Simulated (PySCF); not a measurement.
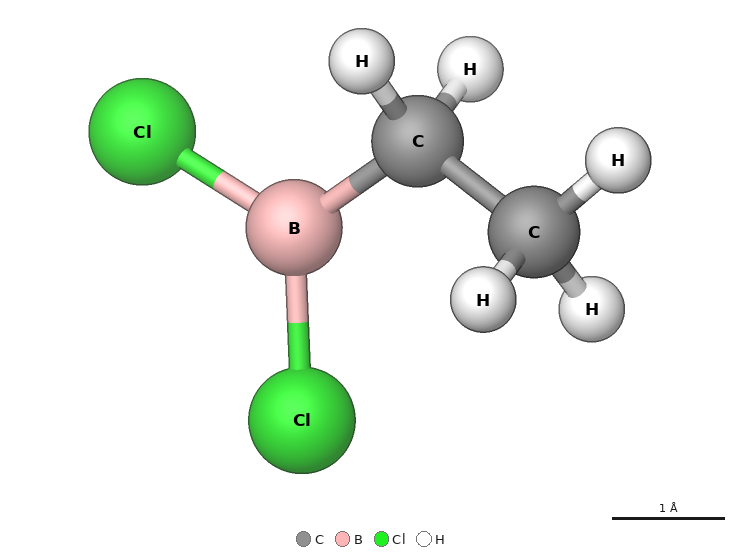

Source: calculation with PySCF.

Every bond is drawn as one stick, whatever its order.

### What is the molecular formula?

C2H5BCl2, 10 atoms: 2 carbon, 5 hydrogen, 1 boron and 2 chlorine.

### Count the bonded pairs by element.

5 C–H, 2 B–Cl, 1 C–C, 1 C–B.

The PBE0-D3(BJ)/def2-SVP geometry optimisation behind this (10 atoms in its input) took 74 s of wall time on one thread of Intel Xeon Platinum 8488C, with a peak memory of 0.42 GiB. The host was shared with other jobs.
